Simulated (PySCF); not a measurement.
CH8OSSi3

```xyz
14

Si   -2.8298   -0.3358    0.0425
O    -1.5759    0.0313    1.0132
Si   -0.0169    0.0635    1.4464
Si    1.4667    1.2100    0.0938
C     2.2839   -0.5239   -0.1200
S     1.1232   -1.6582    0.7685
H    -2.7149    0.5360   -1.1266
H    -2.7387   -1.7455   -0.3213
H    -3.9879   -0.0253    0.8728
H    -0.0999    0.0551    2.9024
H     2.4044    2.1606    0.6998
H     1.0543    1.7357   -1.2141
H     2.3689   -0.8781   -1.1444
H     3.2620   -0.6258    0.3449
```

Geometry: GFN2-xTB.

Computed with PBE0/pcSseg-1, SCF density, gas phase, non-relativistic in PySCF.

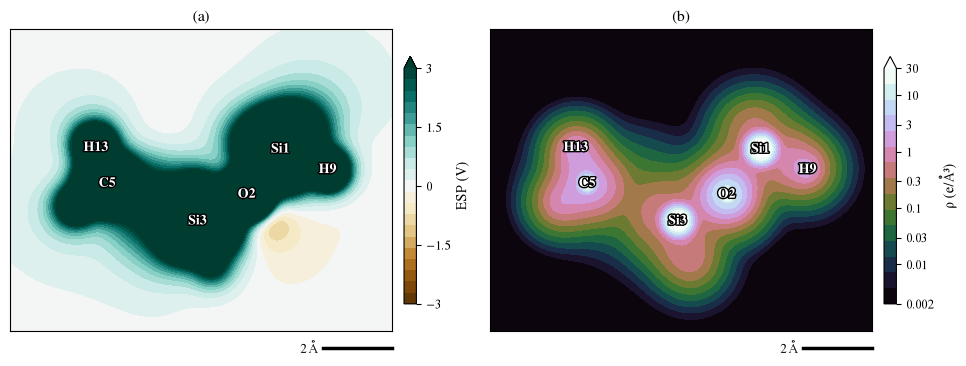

Figure 1. (a) electrostatic potential; (b) electron density on the plane of atoms O2, Si1 and H9.

> What does the map show?

The plane passes through Si, O, C and H nuclei.
Si–O (1.62 Å): ρ at the midpoint is about 1.1 e/Å³.
C–H (1.09 Å): ρ is about 2 e/Å³ halfway.
Si–H (1.46 Å): ρ is about 0.83 e/Å³ halfway.
In this plane, outside the dense part of the molecule, the potential is most negative (−0.9 V) near O2.

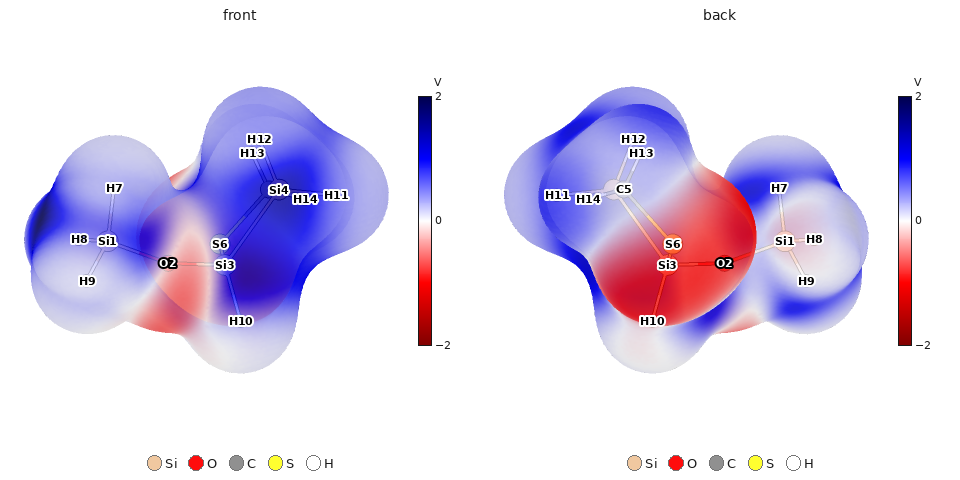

Figure 2. The molecular electrostatic potential painted on the density surface at 0.002 e/bohr³, seen from the front and from behind; the colour scale runs from red (negative) to blue (positive).

> Where is the surface potential most negative and most positive?

The most negative region (about −1.1 V, or −25 kcal/mol for a unit charge) lies over S6, the most positive (about +1.8 V, or +42 kcal/mol for a unit charge) over Si1.

Timing: the PBE0/pcSseg-1 NMR shielding run behind this (14 atoms in its input) took 31 s (wall time) on one thread of Arm Neoverse V1, with a peak memory of 0.76 GiB. The host was shared with other jobs, which can slow a run.
